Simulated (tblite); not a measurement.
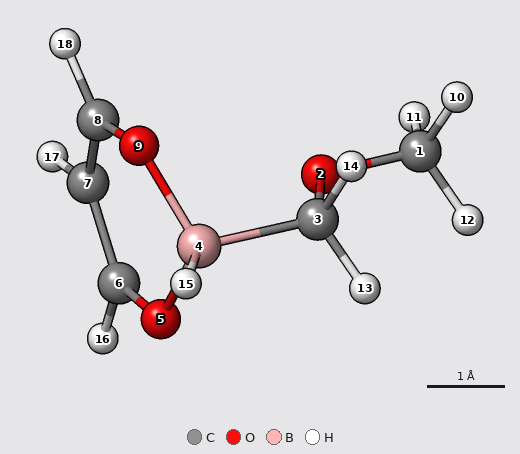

*The input geometry (ball-and-stick view, seen at an oblique angle; atoms are numbered from 1 in the order of the input).*

Run report: C$_{5}$H$_{9}$BO$_{3}$, molecular dynamics (part 1 of 2)

System: C$_{5}$H$_{9}$BO$_{3}$, SMILES COC[B@@H-]1OC=CC=[O+]1.
Method: GFN2-xTB Langevin dynamics, gas phase (tblite 0.8.0).

It belongs to a series of runs on one base structure; here: H on B replaced by CH2OCH3.

## Input file
```
{"job": {"kind": "md", "xc": "GFN2-xTB", "basis": "xTB", "temperature": 200, "steps": 2000, "every": 50}, "charge": 0, "multiplicity": 1}
C      2.339880     0.606310     0.841167
O      1.055438     0.259461     0.404711
C      1.040938    -0.273525    -0.919004
B     -0.503875    -0.610734    -1.346444
O     -1.279815     0.712394    -1.246023
C     -1.843802     1.017727    -0.159319
C     -2.023424     0.153936     0.913476
C     -1.632415    -1.164722     0.722200
O     -1.050388    -1.603204    -0.308288
H      3.009140    -0.264448     0.845539
H      2.239215     0.990191     1.855786
H      2.782750     1.380649     0.200260
H      1.489368     0.459230    -1.606710
H      1.674811    -1.172144    -0.951719
H     -0.649392    -1.063472    -2.427756
H     -2.261298     2.025612    -0.117670
H     -2.514825     0.469443     1.813891
H     -1.881066    -1.916387     1.474246
```

The first line tells a small driver script what to run in tblite; the rest is the geometry in Å.

Hardware: 1 CPU thread, shared host.

Run as:
```bash
OMP_NUM_THREADS=1 python <driver script> task.json out
```

## The program's output
```
t/fs     T/K      E/eV
    0.0   169.6   -781.96154
   25.0   129.6   -781.71221
   50.0   122.4   -781.58538
   75.0   167.4   -781.71337
  100.0   136.5   -781.61091
  125.0   150.4   -781.65380
  150.0   171.5   -781.59881
  175.0   171.3   -781.64553
  200.0   167.3   -781.43876
  225.0   193.0   -781.59722
  250.0   169.4   -781.63289
  275.0   177.3   -781.56470
  300.0   207.6   -781.59788
  325.0   202.1   -781.61811
  350.0   174.6   -781.61817
  375.0   158.2   -781.61624
  400.0   182.4   -781.56797
  425.0   198.8   -781.64598
  450.0   154.4   -781.51059
  475.0   217.1   -781.48412
  500.0   191.4   -781.51999
  525.0   203.5   -781.55438
  550.0   131.4   -781.58135
  575.0   178.7   -781.69088
  600.0   153.0   -781.60522
  625.0   174.4   -781.62711
  650.0   131.4   -781.61422
  675.0   161.9   -781.64510
  700.0   179.9   -781.53728
  725.0   171.5   -781.53592
  750.0   219.6   -781.66666
  775.0   137.3   -781.52017
  800.0   129.0   -781.60514
  825.0   113.2   -781.57268
  850.0   197.1   -781.62611
  875.0   235.7   -781.59818
  900.0   198.6   -781.61979
  925.0   165.0   -781.50918
  950.0   198.9   -781.55343
  975.0   204.5   -781.54419
 1000.0   224.4   -781.61608
```

## Trajectory as extended XYZ (Å, eV, eV/Å), 26 of the 41 frames kept, from step=0 to step=40
```
18
Properties=species:S:1:pos:R:3:forces:R:3 step=0 time_fs=0.0 energy=-781.96154 temperature=169.6
C     2.3399    0.6063    0.8412    0.0005   0.0000   0.0013
O     1.0554    0.2595    0.4047    0.0019   0.0026  -0.0029
C     1.0409   -0.2735   -0.9190    0.0006  -0.0010   0.0019
B    -0.5039   -0.6107   -1.3464   -0.0023   0.0046   0.0006
O    -1.2798    0.7124   -1.2460   -0.0047  -0.0051  -0.0017
C    -1.8438    1.0177   -0.1593   -0.0064  -0.0013   0.0010
C    -2.0234    0.1539    0.9135    0.0001   0.0024  -0.0005
C    -1.6324   -1.1647    0.7222    0.0091   0.0005   0.0014
O    -1.0504   -1.6032   -0.3083    0.0017  -0.0011   0.0015
H     3.0091   -0.2644    0.8455   -0.0012   0.0008   0.0004
H     2.2392    0.9902    1.8558    0.0003   0.0014  -0.0001
H     2.7828    1.3806    0.2003    0.0036  -0.0035   0.0030
H     1.4894    0.4592   -1.6067    0.0014  -0.0057   0.0024
H     1.6748   -1.1721   -0.9517   -0.0010  -0.0010  -0.0039
H    -0.6494   -1.0635   -2.4278    0.0005   0.0002   0.0007
H    -2.2613    2.0256   -0.1177   -0.0033   0.0032   0.0000
H    -2.5148    0.4694    1.8139   -0.0031   0.0048   0.0040
H    -1.8811   -1.9164    1.4742    0.0021  -0.0018  -0.0092
18
Properties=species:S:1:pos:R:3:forces:R:3 step=2 time_fs=50.0 energy=-781.58538 temperature=122.4
C     2.2744    0.5017    1.0668    0.5321   0.3417  -1.4160
O     1.0649    0.1767    0.4581   -1.0497  -0.2371  -0.0264
C     1.0994   -0.2674   -0.9273   -0.5648   0.3190   0.9817
B    -0.4984   -0.6517   -1.3418    0.8913   0.1793  -0.9503
O    -1.2946    0.6815   -1.3439   -0.0899   0.4430   0.6542
C    -1.8937    1.0733   -0.2841    0.1828  -1.7414  -0.2716
C    -2.1618    0.1563    0.7487    0.8383   0.6185  -0.7400
C    -1.6960   -1.1362    0.6493   -0.2684  -1.0892  -0.1567
O    -1.0190   -1.6088   -0.3004    0.0573  -0.0186  -0.3034
H     2.8808   -0.3986    1.2259    0.1984   0.0920  -0.0641
H     2.0526    0.9605    2.0207   -0.0538   0.1697   0.0841
H     2.8104    1.2228    0.3712   -0.0832  -0.5525   0.9066
H     1.4529    0.6001   -1.5113    0.1870  -0.4898  -0.1298
H     1.7851   -1.1299   -0.9641   -0.1134   0.3166  -0.3757
H    -0.5918   -1.0978   -2.4752   -0.0157   0.1000   0.7820
H    -2.3139    2.0725   -0.3051    0.0310   0.0749   0.0874
H    -2.5587    0.3683    1.6801   -1.0072   0.9348   1.1725
H    -2.0483   -1.9028    1.3778    0.3279   0.5392  -0.2347
18
Properties=species:S:1:pos:R:3:forces:R:3 step=3 time_fs=75.0 energy=-781.71337 temperature=167.4
C     2.2512    0.4053    1.1341    0.1609   0.0727  -0.6545
O     1.0133    0.2035    0.5276   -0.9831   0.0066   0.3045
C     1.0596   -0.2745   -0.8082    0.8762  -0.6628   0.0394
B    -0.4141   -0.5944   -1.3979   -0.2799  -0.3882   0.3449
O    -1.2136    0.7215   -1.3828    0.8199  -0.8988  -0.8126
C    -1.8850    0.9744   -0.3735   -1.1208   1.2813   1.4370
C    -2.1991    0.1612    0.7121   -0.2703   0.5713   0.1051
C    -1.7205   -1.1274    0.6063   -1.2043  -0.9664   1.4358
O    -1.0172   -1.5776   -0.3032    0.8228  -0.1821  -1.6558
H     2.6647   -0.5472    1.4600    0.4400  -0.2219  -0.1848
H     2.0688    0.9901    2.0175   -0.0458   0.4439   0.3271
H     2.9259    0.9451    0.4312   -0.0708  -0.3200   0.4981
H     1.5288    0.5117   -1.3856    0.4627   0.1903  -0.5588
H     1.7213   -1.1916   -0.8410   -0.4482   0.6808  -0.0787
H    -0.4798   -1.0934   -2.4823    0.0299   0.1135   0.3946
H    -2.3055    1.9912   -0.3547   -0.0627  -0.0641  -0.0919
H    -2.8522    0.5081    1.5273    0.6095  -0.3076  -0.6566
H    -2.0735   -1.9227    1.3171    0.2640   0.6515  -0.1929
18
Properties=species:S:1:pos:R:3:forces:R:3 step=5 time_fs=125.0 energy=-781.65380 temperature=150.4
C     2.1994    0.2037    1.3924   -2.1081  -0.8727   0.3562
O     0.9837    0.2518    0.6280    0.2490  -0.6619  -0.1219
C     1.1072   -0.3844   -0.6742    0.2209   0.3164  -0.0309
B    -0.3309   -0.6675   -1.3923   -0.4541   0.0890   1.3318
O    -1.0736    0.6859   -1.4028    0.4872  -0.2526  -1.0719
C    -1.8338    1.0185   -0.4783   -0.5187  -0.1846   0.7073
C    -2.2049    0.1726    0.5704    0.3431  -0.3541  -0.1013
C    -1.8005   -1.1660    0.5147    0.7741   0.0160  -0.9418
O    -1.0270   -1.6505   -0.3889   -0.8187   0.7604   0.1291
H     2.4714   -0.8504    1.5311    0.1843   0.0981   0.0838
H     1.9904    0.6592    2.3759    0.0427  -0.1158  -0.5125
H     2.9357    0.7198    0.8636    1.4343   0.8445  -0.6383
H     1.6504    0.3008   -1.3247    0.4791   0.1303  -0.0822
H     1.6750   -1.3289   -0.6284   -0.0261   0.2697   0.3008
H    -0.4066   -1.1286   -2.4564    0.2902  -0.1402  -0.3432
H    -2.2903    2.0143   -0.5740    0.1677  -0.1614   0.1771
H    -2.7456    0.5936    1.3810   -0.4618  -0.1544   0.3633
H    -2.1357   -1.9611    1.1758   -0.2851   0.3731   0.3947
18
Properties=species:S:1:pos:R:3:forces:R:3 step=6 time_fs=150.0 energy=-781.59881 temperature=171.5
C     2.1304    0.1610    1.4620    0.0330  -2.0051  -0.9866
O     1.0093    0.1848    0.6315   -0.5998   0.4734   0.8513
C     1.1631   -0.4466   -0.5879    0.1629  -0.2854  -1.3485
B    -0.3024   -0.6668   -1.3003    0.2822  -0.6550  -0.6471
O    -1.0726    0.6198   -1.4825   -0.0127   0.1453   1.1638
C    -1.7542    0.9907   -0.4693   -0.2525  -0.3732  -0.8700
C    -2.2040    0.1725    0.5520   -0.8555   0.9328   1.4027
C    -1.8666   -1.1449    0.4907    0.7691  -1.8929  -1.0191
O    -1.1034   -1.6599   -0.3990   -0.0374   0.8909   0.4639
H     2.4422   -0.9029    1.6275   -0.1550   0.4231   0.1412
H     1.8383    0.6011    2.3602   -0.2264   0.7655   1.4393
H     2.9594    0.6339    0.9940    0.8729   0.7590  -0.3355
H     1.9236    0.1025   -1.2211   -0.5810  -0.3684   0.3465
H     1.5376   -1.4844   -0.4895    0.2445   0.2088   0.2986
H    -0.1742   -1.2288   -2.3295   -0.1238   0.1023  -0.2673
H    -2.1889    1.9643   -0.5419   -0.1115   0.8096  -0.0750
H    -2.9020    0.5124    1.3568    0.8817  -0.1236  -0.9680
H    -2.3051   -1.9269    1.1026   -0.2904   0.1931   0.4099
18
Properties=species:S:1:pos:R:3:forces:R:3 step=8 time_fs=200.0 energy=-781.43876 temperature=167.3
C     1.9855    0.1445    1.4848    0.8592  -1.0191   0.0033
O     0.8069    0.0130    0.7579    0.4176   0.0343  -0.9613
C     1.1078   -0.5229   -0.5524   -0.8622  -0.4453   0.3631
B    -0.3012   -0.8798   -1.2741   -0.3248  -0.5803  -1.5452
O    -0.8846    0.5543   -1.5111    0.5088  -0.8985  -0.6062
C    -1.6128    0.9598   -0.5968   -1.2788   0.9583   0.8575
C    -2.1590    0.1597    0.4084   -0.0846  -0.2370   0.9061
C    -1.9600   -1.2172    0.4351   -0.0106   0.8197  -0.9279
O    -1.2493   -1.7776   -0.4455    0.8312  -0.1412  -0.0580
H     2.3666   -0.9178    1.7388   -0.3308   1.2482   0.0435
H     1.7179    0.6941    2.4206    0.6878  -0.2390  -0.8908
H     2.7921    0.5672    0.7881   -0.8221   0.1219   1.3436
H     1.6435    0.1794   -1.2043    0.0530   0.2642   0.3818
H     1.7484   -1.3925   -0.4393    0.2186  -0.2991   0.1284
H    -0.2612   -1.4496   -2.3518    0.2339   0.4523   0.5411
H    -1.9291    2.0367   -0.6864    0.1907  -0.8264   0.2558
H    -2.7115    0.5267    1.2410   -0.3650   0.6795   0.0540
H    -2.5305   -1.8776    1.0855    0.0780   0.1074   0.1112
18
Properties=species:S:1:pos:R:3:forces:R:3 step=10 time_fs=250.0 energy=-781.63289 temperature=169.4
C     1.9266    0.2443    1.5596   -1.6010  -0.1895  -0.6761
O     0.8072   -0.1140    0.7564    0.3761   0.0355  -0.3678
C     1.1562   -0.7196   -0.5101   -1.3813   0.0648   0.9151
B    -0.3090   -1.0055   -1.2770    1.1273   0.1126  -1.3056
O    -0.9656    0.3884   -1.5659    1.0122  -0.4913  -0.6103
C    -1.6434    0.9066   -0.6538    0.2327   0.5800  -0.3640
C    -2.1560    0.2366    0.4238   -0.9226  -0.8185   0.5897
C    -2.0300   -1.1543    0.3503    0.8335  -0.2942   0.2080
O    -1.2283   -1.7628   -0.4470   -1.0663   0.0199   1.1179
H     2.6134   -0.5631    1.6640    0.5923  -0.7378   0.1217
H     1.4415    0.4750    2.4861    0.2033   0.3620   0.7243
H     2.3974    1.0849    1.1027    0.6173   0.8005  -0.0953
H     1.8052   -0.0836   -1.0998    0.1544   0.3273  -0.0881
H     1.6980   -1.6157   -0.2350    0.2334  -0.5391  -0.3529
H    -0.1139   -1.5811   -2.3258   -0.3050   0.2879   0.3599
H    -1.8422    1.9539   -0.8284   -0.3349   0.4503   0.1389
H    -2.8279    0.7333    1.1138    0.2732  -0.2673  -0.0570
H    -2.5647   -1.8268    1.0364   -0.0446   0.2970  -0.2584
18
Properties=species:S:1:pos:R:3:forces:R:3 step=11 time_fs=275.0 energy=-781.56470 temperature=177.3
C     1.9699    0.2301    1.5727   -2.3987   0.9073   0.4763
O     0.8533   -0.1188    0.7600   -0.3089   0.3120   0.6358
C     1.1283   -0.8427   -0.4088   -0.0051  -0.1281  -0.8461
B    -0.2626   -0.9950   -1.3586    0.6708  -0.2703   1.1284
O    -0.8284    0.4085   -1.5617    0.1095  -1.1170  -0.0972
C    -1.5750    0.8638   -0.6454    0.3862   1.1725  -1.2848
C    -2.1299    0.2305    0.4084    0.1756  -1.9678   1.1338
C    -1.9542   -1.1858    0.4293   -0.5316   0.7426  -0.3614
O    -1.2436   -1.8296   -0.3894   -0.1522   0.6380  -0.0784
H     2.6557   -0.5506    1.7382    0.8600  -0.9814  -0.0639
H     1.4740    0.4920    2.5448    0.6062  -0.0682  -0.5805
H     2.3969    1.1168    1.1410    0.7108   0.3826  -0.0526
H     1.9522   -0.3755   -0.9763   -0.1520   0.1320  -0.0150
H     1.5059   -1.8132   -0.0963    0.0788  -0.5852  -0.1350
H    -0.0945   -1.6396   -2.3425   -0.2291   0.3677   0.1283
H    -1.8793    1.8775   -0.8601   -0.0802   0.5990   0.1404
H    -2.6348    0.7711    1.1853   -0.2594  -0.1843  -0.0987
H    -2.6519   -1.7704    1.0549    0.5192   0.0486  -0.0296
18
Properties=species:S:1:pos:R:3:forces:R:3 step=13 time_fs=325.0 energy=-781.61811 temperature=202.1
C     2.0186    0.1437    1.5089    0.1003   0.7562   0.6765
O     0.8554   -0.2378    0.8175    0.7738  -0.3886  -0.0935
C     1.1867   -1.0747   -0.3219    0.1265  -0.7737   0.8504
B    -0.1217   -1.1161   -1.2540   -0.8283   0.5311   0.1473
O    -0.5680    0.3523   -1.4576   -0.2817  -0.2906  -0.1817
C    -1.4339    0.8519   -0.6832    0.6655   0.3404  -0.1191
C    -2.0622    0.2156    0.3637   -0.3639  -0.5738   1.0084
C    -1.9124   -1.1768    0.4665    0.3653   1.0620  -0.5467
O    -1.2137   -1.8044   -0.3713    0.2604  -0.9347  -0.2190
H     2.4956   -0.7408    1.9866    0.1138   0.4628  -0.5153
H     1.7775    0.8550    2.3448   -0.2896  -0.6340  -0.6585
H     2.7021    0.7369    0.8414   -0.2064  -0.8240   0.3893
H     2.0560   -0.6213   -0.8059    0.0643  -0.2408  -0.1058
H     1.4529   -2.1633   -0.0018   -0.1223   1.6265  -0.1431
H    -0.0376   -1.5922   -2.3194   -0.0545  -0.3278  -0.0694
H    -1.6254    1.9044   -0.8819   -0.1665   0.1475   0.0809
H    -2.5888    0.7595    1.1337   -0.1688  -0.0131  -0.3533
H    -2.4351   -1.7645    1.2247    0.0120   0.0747  -0.1475
18
Properties=species:S:1:pos:R:3:forces:R:3 step=14 time_fs=350.0 energy=-781.61817 temperature=174.6
C     2.0092    0.0536    1.6037    1.3564   0.7106   0.2491
O     0.9615   -0.3083    0.8232   -1.7103  -0.3084   0.0492
C     1.2719   -1.0611   -0.3273    0.3681  -1.2722   0.0531
B    -0.1091   -1.1898   -1.2084    0.5478   0.5636   0.1456
O    -0.4917    0.2893   -1.4406   -0.8119  -0.0846   0.7376
C    -1.3128    0.8430   -0.6399    0.3214   1.2787  -1.2042
C    -2.0484    0.2224    0.3595    0.4384  -0.4874  -0.3478
C    -1.8635   -1.1661    0.4500   -0.7013   0.3563  -0.6571
O    -1.1328   -1.8860   -0.2868    0.2310   0.4636  -0.2400
H     2.3930   -0.7497    2.2258    0.3087  -0.4636  -0.0008
H     1.7258    0.8504    2.2764   -0.5072   0.2832   0.2365
H     2.8124    0.4828    0.9795    0.2636  -0.2453   0.0943
H     2.0571   -0.5154   -0.8306    0.4144   0.1276  -0.6439
H     1.7182   -2.0882   -0.0849   -0.4660   0.9890   0.0770
H     0.0023   -1.6395   -2.2905   -0.1674  -0.4228   0.1148
H    -1.4685    1.9404   -0.9217   -0.0277  -1.1744   0.6370
H    -2.8093    0.7536    0.9039    0.2280  -0.1328   0.1372
H    -2.5737   -1.7335    1.0325   -0.0858  -0.1813   0.5625
18
Properties=species:S:1:pos:R:3:forces:R:3 step=16 time_fs=400.0 energy=-781.56797 temperature=182.4
C     2.0857   -0.1216    1.7556    0.4518  -0.4970  -0.6041
O     0.9948   -0.3713    0.8834    0.7042   0.0967   0.5763
C     1.3732   -1.0085   -0.3509    0.7219   0.7533   0.9379
B     0.0324   -1.1423   -1.1712   -1.1978  -1.0268  -0.0854
O    -0.4629    0.2156   -1.4069   -0.1680   0.9738  -0.4665
C    -1.2750    0.8387   -0.6369    0.1893  -1.4875  -0.5308
C    -2.0274    0.1697    0.3158   -0.2317   1.4728  -0.1825
C    -1.9099   -1.1976    0.4178   -1.1826   0.6873   0.8487
O    -1.0637   -1.8486   -0.1705    1.6949  -1.7518  -1.1604
H     2.6677   -1.0314    1.9817   -0.6048  -0.2749   0.3237
H     1.7574    0.3801    2.6608   -0.2515  -0.1652  -0.0904
H     2.8597    0.4735    1.2759   -0.0469   0.7289  -0.3496
H     2.1260   -0.3736   -0.8516   -0.1424   0.0129  -0.0579
H     1.8806   -1.9375   -0.1355    0.1389  -0.5700   0.1851
H     0.0451   -1.8889   -2.1144   -0.0345   0.5852   0.0937
H    -1.4639    1.8602   -0.9236    0.0230   0.3559   0.1677
H    -2.7823    0.7129    0.8254   -0.3745   0.2088   0.4702
H    -2.6718   -1.7244    1.0175    0.3108  -0.1023  -0.0759
18
Properties=species:S:1:pos:R:3:forces:R:3 step=18 time_fs=450.0 energy=-781.51059 temperature=154.4
C     2.2585   -0.2154    1.8466    1.1570  -0.4426   0.9122
O     1.1001   -0.5158    1.1889   -1.3737   1.1089  -0.7258
C     1.2772   -1.0622   -0.1084    0.9831  -0.3849  -0.8152
B    -0.0931   -1.1283   -1.0923    1.3377   0.4680  -0.0831
O    -0.5119    0.3041   -1.4035   -1.4481   0.7332   1.1217
C    -1.4666    0.8043   -0.7020    0.1735  -0.3884  -0.1173
C    -2.1435    0.1264    0.3376    0.9083   0.5314  -1.0006
C    -1.8239   -1.2099    0.5265   -0.5789   0.1559   0.4722
O    -1.1071   -1.8732   -0.2517    0.7337  -0.4641  -0.6463
H     2.7927   -1.1632    2.0562    0.3325   0.1294  -0.0851
H     1.9888    0.1855    2.8337    0.0013   0.2058  -0.3265
H     2.9707    0.4710    1.3232   -0.6369  -0.2963   0.1361
H     2.1771   -0.6012   -0.6404   -1.0675   0.0075   0.4962
H     1.6225   -2.0811    0.0863    0.0298  -0.5610  -0.2957
H     0.1457   -1.5303   -2.1922   -0.1970  -0.5528   0.4594
H    -1.7746    1.8396   -0.9622    0.2633  -0.5882   0.1246
H    -2.8758    0.6480    0.8966   -0.3087   0.1436   0.4315
H    -2.2356   -1.7989    1.3513   -0.3093   0.1947  -0.0582
18
Properties=species:S:1:pos:R:3:forces:R:3 step=19 time_fs=475.0 energy=-781.48412 temperature=217.1
C     2.2864   -0.2309    1.8846    0.0625  -0.8035  -0.4340
O     1.1008   -0.5875    1.2053   -0.4169   1.2690   0.6443
C     1.2973   -1.0654   -0.0929    2.0827   0.1573  -0.6989
B    -0.0294   -1.0812   -1.0278   -0.3714  -0.4598  -0.1909
O    -0.5874    0.2801   -1.3507   -1.2825   1.1363   0.5131
C    -1.5916    0.8063   -0.7185    0.7401  -0.5949  -0.1935
C    -2.2182    0.1773    0.3750   -0.3127   1.0078  -0.5558
C    -1.9656   -1.1872    0.5198    0.6168   1.5169  -0.4813
O    -1.1294   -1.8059   -0.1584    1.0091  -0.9684  -0.9636
H     2.7917   -1.1626    2.1705    0.4492   0.0209  -0.1815
H     2.0332    0.2532    2.8079   -0.3452   0.4819   0.2737
H     2.9539    0.4054    1.2689   -0.3043  -0.2722   0.2269
H     2.1188   -0.4183   -0.6211   -1.0955  -0.7375   0.6278
H     1.7916   -2.0654    0.0422   -0.3882   0.2947  -0.5768
H     0.1796   -1.6044   -2.1117   -0.3289   0.0174   0.7460
H    -1.9728    1.7779   -1.1457    0.5094  -0.8832   0.5670
H    -2.9717    0.7207    0.9548    0.3781  -0.4824  -0.3573
H    -2.4961   -1.7822    1.1991   -1.0024  -0.7003   1.0347
```

The tblite run behind this (18 atoms in its input) took 20 s of wall time on one thread of Intel Xeon Platinum 8488C, with a peak memory of 0.18 GiB. The machine was shared, so the time is rough.
